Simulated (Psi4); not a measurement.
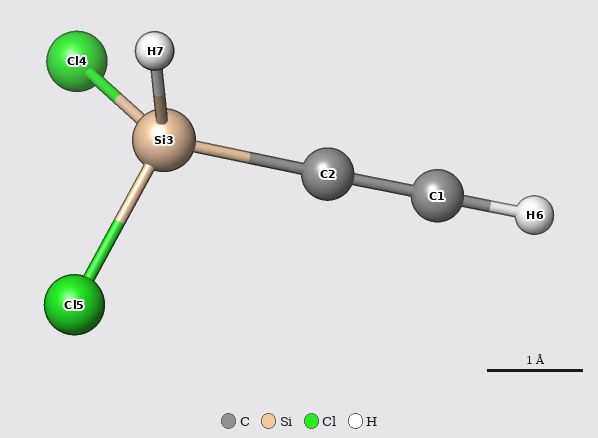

Figure 1. The input geometry (ball-and-stick view, seen at a tilt; atoms are numbered from 1 in the order of the input). Bond lengths as drawn: Cl–Si 2.04 Å, C–C 1.21 Å, C–H 1.07 Å, C–Si 1.81 Å and H–Si 1.47 Å.

## Energy and gradient calculation, with input and output: C$_{2}$H$_{2}$Cl$_{2}$Si

C$_{2}$H$_{2}$Cl$_{2}$Si, SMILES C#C[SiH](Cl)Cl, computed with r2SCAN/def2-SVPD, RKS (Psi4 1.11).

The geometry comes from this level: PBE0-D4/def2-TZVP.

**Input file (c2h2cl2si.py)**
```python
import psi4

psi4.set_memory('1600 MB')
psi4.set_num_threads(1)
psi4.set_output_file('psi4.out', False)

molecule = psi4.geometry("""
0 1
C      0.222100    -0.669300     1.881600
C      0.127700    -0.285200     0.743200
Si     0.012700     0.282700    -0.968900
Cl    -1.510600    -0.698400    -1.899200
Cl    -0.353700     2.286200    -0.986900
H      0.302500    -1.008200     2.889500
H      1.260700     0.024000    -1.705100
symmetry c1
""")

psi4.set_options({
    'basis': 'def2-SVPD',
    'reference': 'rks',
    'scf_type': 'df',
    'scf_initial_accelerator': 'none',
})

result = psi4.gradient("r2scan")
print('gradient / Eh bohr^-1')
print(result.np.round(6))
```

Hardware: 1 thread of INTEL XEON PLATINUM @ 2.30GHz (Emerald Rapids), 24 GiB of memory available, shared host.

Command:
```bash
python c2h2cl2si.py
```

**The program's output**
```
Psi4 1.11 release

gradient() will perform analytic gradient computation.

   => Loading Basis Set <=

    Name: DEF2-SVPD
    Role: ORBITAL
    Keyword: BASIS

         ---------------------------------------------------------
                                   SCF
                              RKS Reference
                        1 Threads,   1525 MiB Core
         ---------------------------------------------------------

  ==> Geometry <==

    Molecular point group: c1
    Full point group: C1

    Geometry (in Angstrom), charge = 0, multiplicity = 1:

       Center              X                  Y                   Z               Mass
    ------------   -----------------  -----------------  -----------------  -----------------
         C            0.698691290378    -1.080714540623     2.650896901181    12.000000000000
         C            0.604291290378    -0.696614540623     1.512496901181    12.000000000000
         SI           0.489291290378    -0.128714540623    -0.199603098819    27.976926534650
         CL          -1.034008709622    -1.109814540623    -1.129903098819    34.968852682000
         CL           0.122891290378     1.874785459377    -0.217603098819    34.968852682000
         H            0.779091290378    -1.419614540623     3.658796901181     1.007825032230
         H            1.737291290378    -0.387414540623    -0.935803098819     1.007825032230

  Running in c1 symmetry.

  Rotational constants: A =      0.08028  B =      0.07432  C =      0.04170 [cm^-1]
  Rotational constants: A =   2406.77855  B =   2227.93725  C =   1250.13458 [MHz]
  Nuclear repulsion =  308.263201567225224

  Charge       = 0
  Multiplicity = 1
  Electrons    = 62
  Nalpha       = 31
  Nbeta        = 31

  ==> Algorithm <==

  SCF Algorithm Type is DF.
  DIIS enabled.
  MOM disabled.
  Fractional occupation disabled.
  Guess Type is SAD.
  Energy threshold   = 1.00e-08
  Density threshold  = 1.00e-08
  Integral threshold = 1.00e-12

  ==> Primary Basis <==

  Basis Set: DEF2-SVPD
    Blend: DEF2-SVPD
    Number of shells: 56
    Number of basis functions: 134
    Number of Cartesian functions: 144
    Spherical Harmonics?: true
    Max angular momentum: 2

  ==> DFT Potential <==

   => LibXC <=

    Version 7.1.2

   => Composite Functional: R2SCAN <=

    r2SCAN Meta-GGA XC Functional  (0.1021/acs.jpclett.0c02405)

    Deriv               =              1
    GGA                 =           TRUE
    Meta                =           TRUE

    Exchange Hybrid     =          FALSE
    MP2 Hybrid          =          FALSE

   => Exchange Functionals <=

    1.0000   XC_MGGA_X_R2SCAN

   => Correlation Functionals <=

    1.0000   XC_MGGA_C_R2SCAN

   => LibXC Density Thresholds  <==

    XC_MGGA_C_R2SCAN:  1.00E-15
    XC_MGGA_X_R2SCAN:  1.00E-11

   => Molecular Quadrature <=

    Radial Scheme          =       TREUTLER
    Pruning Scheme         =           NONE
    Nuclear Scheme         =       TREUTLER

    Blocking Scheme        =         OCTREE
    BS radius alpha        =              1
    Pruning alpha          =              1
    Radial Points          =             75
    Spherical Points       =            302
    Total Points           =         151616
    Total Blocks           =           1240
    Max Points             =            256
    Max Functions          =            127
    Weights Tolerance      =       1.00E-15

   => Loading Basis Set <=

    Name: (DEF2-SVPD AUX)
    Role: JKFIT
    Keyword: DF_BASIS_SCF

  ==> Integral Setup <==

  DFHelper Memory: AOs need 0.080 GiB; user supplied 0.080 GiB.
  SCF_SUBTYPE=INCORE selected. In-core MEM_DF algorithm will be used.
  Using in-core AOs.

  ==> MemDFJK: Density-Fitted J/K Matrices <==

    J tasked:                   Yes
    K tasked:                    No
    wK tasked:                   No
    Memory [MiB]:                82
    Algorithm:                 Core
    Schwarz Cutoff:           1E-12
    Mask sparsity (%):       2.8291
    Fitting Condition:        1E-10

   => Auxiliary Basis Set <=

  Basis Set: (DEF2-SVPD AUX)
    Blend: DEF2-UNIVERSAL-JKFIT
    Number of shells: 176
    Number of basis functions: 570
    Number of Cartesian functions: 683
    Spherical Harmonics?: true
    Max angular momentum: 4

  Cached 50.0% of DFT collocation blocks in 0.588 [GiB].

  Minimum eigenvalue in the overlap matrix is 3.8919821019E-05.
  Reciprocal condition number of the overlap matrix is 4.8433215951E-06.
    Using symmetric orthogonalization.

  ==> Pre-Iterations <==

  SCF Guess: Superposition of Atomic Densities via on-the-fly atomic UHF (no occupation information).

   -------------------------
    Irrep   Nso     Nmo
   -------------------------
     A        134     134
   -------------------------
    Total     134     134
   -------------------------

  ==> Iterations <==

                           Total Energy        Delta E     RMS |[F,P]|

   @DF-RKS iter SAD: -1286.51281867151556   -1.28651e+03   0.00000e+00
   @DF-RKS iter   1: -1286.57672022236989   -6.39016e-02   4.50506e-03 DIIS
   @DF-RKS iter   2: -1286.46097284963685    1.15747e-01   5.43622e-03 DIIS
   @DF-RKS iter   3: -1286.78279073889689   -3.21818e-01   1.09988e-03 DIIS
   @DF-RKS iter   4: -1286.78672210579498   -3.93137e-03   8.94128e-04 DIIS
   @DF-RKS iter   5: -1286.79394239705243   -7.22029e-03   2.48314e-04 DIIS
   @DF-RKS iter   6: -1286.79458654928385   -6.44152e-04   2.70952e-05 DIIS
   @DF-RKS iter   7: -1286.79459417671023   -7.62743e-06   1.06809e-05 DIIS
   @DF-RKS iter   8: -1286.79459546038515   -1.28367e-06   2.04137e-06 DIIS
   @DF-RKS iter   9: -1286.79459550253978   -4.21546e-08   5.85776e-07 DIIS
   @DF-RKS iter  10: -1286.79459550625143   -3.71165e-09   1.13219e-07 DIIS
   @DF-RKS iter  11: -1286.79459550639626   -1.44837e-10   1.83198e-08 DIIS
   @DF-RKS iter  12: -1286.79459550639945   -3.18323e-12   4.98834e-09 DIIS
  Energy and wave function converged.

  ==> Post-Iterations <==

   Electrons on quadrature grid:
      Ntotal   =   62.0000018226 ; deviation = 1.823e-06

    Orbital Energies [Eh]
    ---------------------

    Doubly Occupied:

       1A   -101.192399     2A   -101.192393     3A    -65.921247
       4A    -10.087923     5A    -10.065114     6A     -9.390129
       7A     -9.390125     8A     -7.138474     9A     -7.138469
      10A     -7.132098    11A     -7.132078    12A     -7.131855
      13A     -7.131851    14A     -5.299785    15A     -3.646993
      16A     -3.645059    17A     -3.642225    18A     -0.823439
      19A     -0.797168    20A     -0.733593    21A     -0.563592
      22A     -0.510053    23A     -0.423133    24A     -0.404770
      25A     -0.396007    26A     -0.332371    27A     -0.325458
      28A     -0.312953    29A     -0.308369    30A     -0.293784
      31A     -0.290092

    Virtual:

      32A     -0.059712    33A     -0.058226    34A      0.000907
      35A      0.034072    36A      0.042943    37A      0.043020
      38A      0.065103    39A      0.073800    40A      0.086488
      41A      0.092622    42A      0.100836    43A      0.110729
      44A      0.120479    45A      0.122619    46A      0.139376
      47A      0.146152    48A      0.159963    49A      0.167834
      50A      0.173070    51A      0.190193    52A      0.196955
      53A      0.198236    54A      0.217942    55A      0.251033
      56A      0.258302    57A      0.267354    58A      0.278827
      59A      0.279392    60A      0.288704    61A      0.304002
      62A      0.308035    63A      0.316772    64A      0.323536
      65A      0.324687    66A      0.335994    67A      0.357709
      68A      0.371571    69A      0.377687    70A      0.392397
      71A      0.406434    72A      0.415431    73A      0.416103
      74A      0.435629    75A      0.448708    76A      0.470429
      77A      0.503331    78A      0.509176    79A      0.540252
      80A      0.541280    81A      0.554481    82A      0.639178
      83A      0.651843    84A      0.655523    85A      0.666521
      86A      0.674162    87A      0.738807    88A      0.742928
      89A      0.792419    90A      0.841591    91A      0.856590
      92A      0.865210    93A      0.889531    94A      0.891114
      95A      0.948741    96A      0.958635    97A      0.977357
      98A      0.980490    99A      0.985686   100A      0.993231
     101A      1.000385   102A      1.007165   103A      1.036107
     104A      1.048412   105A      1.092637   106A      1.134282
     107A      1.148317   108A      1.156515   109A      1.164267
     110A      1.186066   111A      1.202816   112A      1.212916
     113A      1.256984   114A      1.283060   115A      1.324487
     116A      1.501636   117A      1.554668   118A      1.578671
     119A      1.585843   120A      1.633737   121A      1.716516
     122A      1.720356   123A      1.785533   124A      1.805619
     125A      1.873330   126A      1.898962   127A      2.036680
     128A      2.046434   129A      2.231722   130A      2.266457
     131A      2.773276   132A      2.776212   133A      2.855736
     134A      3.804555

    Final Occupation by Irrep:
              A
    DOCC [    31 ]
    NA   [    31 ]
    NB   [    31 ]

  @DF-RKS Final Energy: -1286.79459550639945

   => Energetics <=

    Nuclear Repulsion Energy =            308.2632015672252237
    One-Electron Energy =               -2388.0010765190477287
    Two-Electron Energy =                 881.7721820386086620
    DFT Exchange-Correlation Energy =     -88.8289025931856884
    Empirical Dispersion Energy =           0.0000000000000000
    VV10 Nonlocal Energy =                  0.0000000000000000
    Total Energy =                      -1286.7945955063994461

Computation Completed

Properties will be evaluated at   0.000000,   0.000000,   0.000000 [a0]

Properties computed using the SCF density matrix

 Multipole Moments:

 ------------------------------------------------------------------------------------
     Multipole            Electronic (a.u.)      Nuclear  (a.u.)        Total (a.u.)
 ------------------------------------------------------------------------------------

 L = 1.  Multiply by 2.5417464519 to convert [e a0] to [Debye]
 Dipole X            :         -2.8147615            3.2037661            0.3890046
 Dipole Y            :          2.0719062           -2.3971205           -0.3252142
 Dipole Z            :         -3.2107800            3.7819238            0.5711438
 Magnitude           :                                                    0.7637369

 ------------------------------------------------------------------------------------

	total time  =         14 seconds =       0.23 minutes

         ------------------------------------------------------------
                                   SCF GRAD
         ------------------------------------------------------------

  ==> Geometry <==

    Molecular point group: c1
    Full point group: C1

    Geometry (in Angstrom), charge = 0, multiplicity = 1:

       Center              X                  Y                   Z               Mass
    ------------   -----------------  -----------------  -----------------  -----------------
         C            0.698691290378    -1.080714540623     2.650896901181    12.000000000000
         C            0.604291290378    -0.696614540623     1.512496901181    12.000000000000
         SI           0.489291290378    -0.128714540623    -0.199603098819    27.976926534650
         CL          -1.034008709622    -1.109814540623    -1.129903098819    34.968852682000
         CL           0.122891290378     1.874785459377    -0.217603098819    34.968852682000
         H            0.779091290378    -1.419614540623     3.658796901181     1.007825032230
         H            1.737291290378    -0.387414540623    -0.935803098819     1.007825032230

  Nuclear repulsion =  308.263201567225224

  ==> Basis Set <==

  Basis Set: DEF2-SVPD
    Blend: DEF2-SVPD
    Number of shells: 56
    Number of basis functions: 134
    Number of Cartesian functions: 144
    Spherical Harmonics?: true
    Max angular momentum: 2

  ==> DFJKGrad: Density-Fitted SCF Gradients <==

    Gradient:                    1
    J tasked:                  Yes
    K tasked:                   No
    wK tasked:                  No
    Integrals threads:           1
    Memory [MiB]:             1144
    Schwarz Cutoff:          1E-12
    Fitting Condition:       1E-10

   => Auxiliary Basis Set <=

  Basis Set: (DEF2-SVPD AUX)
    Blend: DEF2-UNIVERSAL-JKFIT
    Number of shells: 176
    Number of basis functions: 570
    Number of Cartesian functions: 683
    Spherical Harmonics?: true
    Max angular momentum: 4

  ==> DFT Potential <==

   => LibXC <=

    Version 7.1.2

   => Composite Functional: R2SCAN <=

    r2SCAN Meta-GGA XC Functional  (0.1021/acs.jpclett.0c02405)

    Deriv               =              1
    GGA                 =           TRUE
    Meta                =           TRUE

    Exchange Hybrid     =          FALSE
    MP2 Hybrid          =          FALSE

   => Exchange Functionals <=

    1.0000   XC_MGGA_X_R2SCAN

   => Correlation Functionals <=

    1.0000   XC_MGGA_C_R2SCAN

   => LibXC Density Thresholds  <==

    XC_MGGA_C_R2SCAN:  1.00E-15
    XC_MGGA_X_R2SCAN:  1.00E-11

   => Molecular Quadrature <=

    Radial Scheme          =       TREUTLER
    Pruning Scheme         =           NONE
    Nuclear Scheme         =       TREUTLER

    Blocking Scheme        =         OCTREE
    BS radius alpha        =              1
    Pruning alpha          =              1
    Radial Points          =             75
    Spherical Points       =            302
    Total Points           =         151616
    Total Blocks           =           1240
    Max Points             =            256
    Max Functions          =            127
    Weights Tolerance      =       1.00E-15

  -Total Gradient:
     Atom            X                  Y                   Z
    ------   -----------------  -----------------  -----------------
       1       -0.001868110705     0.007223708776    -0.021275429439
       2        0.002159053716    -0.008183003529     0.024030262383
       3       -0.009020424932     0.004619387715    -0.003691648246
       4        0.009556023830     0.005946166250     0.006040124464
       5        0.002385494979    -0.012527087504     0.000385596779
       6       -0.000475669853     0.002085959372    -0.006225596239
       7       -0.001861918257     0.000260128558     0.001511656140

	total time  =          2 seconds =       0.03 minutes
```

**Standard output**
```
gradient / Eh bohr^-1
[[-0.001868  0.007224 -0.021275]
 [ 0.002159 -0.008183  0.02403 ]
 [-0.00902   0.004619 -0.003692]
 [ 0.009556  0.005946  0.00604 ]
 [ 0.002385 -0.012527  0.000386]
 [-0.000476  0.002086 -0.006226]
 [-0.001862  0.00026   0.001512]]
```

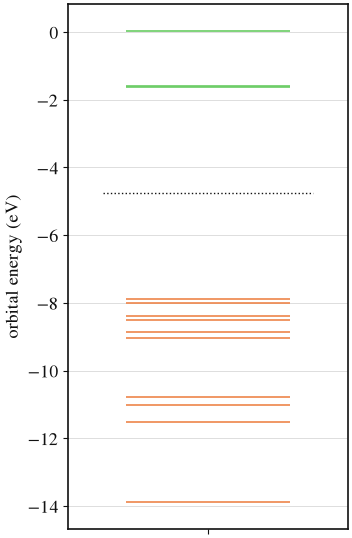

Figure 2. Orbital energies near the frontier; the dotted line parts filled from empty levels, and levels within 0.02 eV of each other stand side by side. Highest filled −7.89 eV, lowest empty −1.62 eV, 6.27 eV apart.

**Summary**

```tsv
quantity	value
outcome	converged
total energy	−1286.794596 hartree
basis functions	134
largest force	1.310 eV/Å
HOMO	−7.89 eV
LUMO	−1.62 eV
dipole moment	1.94 D
wall time	17 s
peak memory	0.87 GiB
```
